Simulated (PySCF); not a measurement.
**C$_{6}$H$_{11}$PPt (PtCpMe(PH3)): density, localisation and related maps**

Input

```
{"job": {"kind": "uv", "xc": "B3LYP", "basis": "def2-SVPD", "ip": false, "nstates": 10}, "charge": 0, "multiplicity": 1}
Pt    -0.082287     0.126213    -0.318835
C     -0.890550     0.332645     1.941624
C      0.258482     1.141282     1.751478
C      1.334085     0.260013     1.431388
C      0.870651    -1.102406     1.615216
C     -0.486336    -1.051640     1.926363
H     -1.888702     0.697560     2.182490
H      0.303853     2.228154     1.783792
H      2.368677     0.557153     1.259076
H      1.475707    -1.998060     1.483537
H     -1.147653    -1.905567     2.068164
C      1.292768     0.040703    -1.852424
H      1.137233     0.839860    -2.594295
H      1.258306    -0.931137    -2.372023
H      2.298633     0.167149    -1.424828
P     -1.669288     0.143310    -1.833784
H     -2.657527     1.166862    -1.815821
H     -2.557523    -0.963541    -1.950559
H     -1.281299     0.244911    -3.195969
```

Command:

```sh
OMP_NUM_THREADS=1 python probes_run.py task.json out
```

Geometry: PBE0-D3(BJ)/def2-SVP; core potentials replace the inner electrons of Pt.

Theory: B3LYP/def2-SVPD, SCF density, gas phase, scalar-relativistic core potentials on the heavy atoms (PySCF).

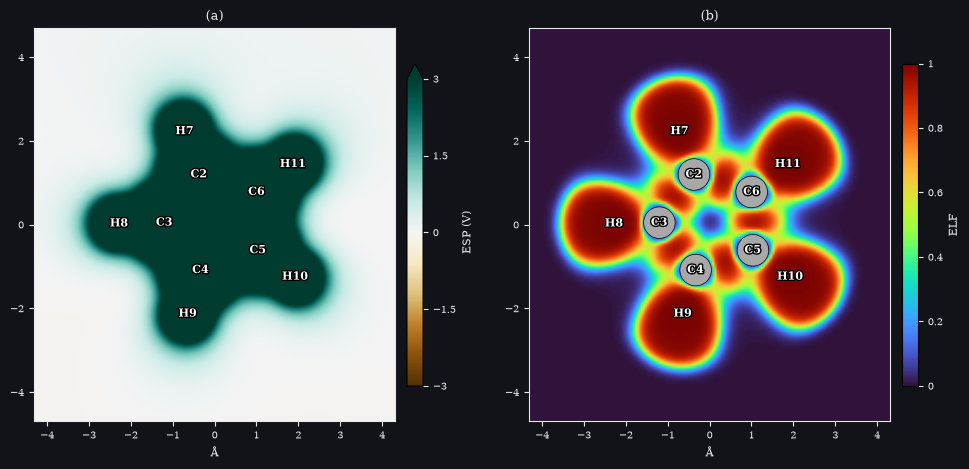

Figure 1. (a) molecular electrostatic potential; (b) ELF on the plane of atoms C5, C6 and H11. Grey discs cover the atomic cores in the ELF map.

What do the fields say about this system?

Answer.
- Atoms in the plane: C and H.
- C–C (1.39 Å): the ELF peaks at about 0.95 between the atoms: localised, covalent bonding.
- C–H (1.09 Å): the ELF climbs to about 1 towards the hydrogen, as it does in any bond to H; an ordinary covalent bond to hydrogen.
- C–C (1.44 Å): the ELF peaks at about 0.95 between the atoms: a covalent bond.
- The potential has no marked negative region in this plane.

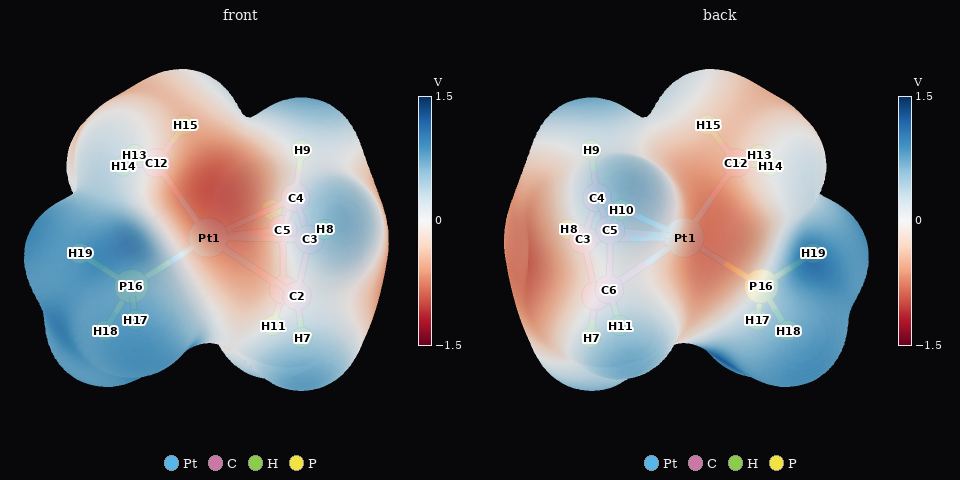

Figure 2. The electrostatic potential painted on the density surface at 0.002 e/bohr³, seen from the front and from behind; red is negative and blue positive.

Which sites attract a positive test charge, and which a negative one?

Answer. A positive charge is drawn to the negative regions and a negative charge to the positive ones. The most negative region (about −1.0 V, or −23 kcal/mol for a unit charge) lies over Pt1, the most positive (about +1.1 V, or +25 kcal/mol for a unit charge) over P16.

How polar is the molecule by this calculation?

Answer. Its dipole moment is 2.35 D.

Timing: the TDDFT B3LYP/def2-SVPD run behind this (19 atoms in its input) took 4.3 min of wall time on one thread of Intel Xeon at 2.5 GHz, with a peak memory of 1.3 GiB. The host was shared, so the time is rough.
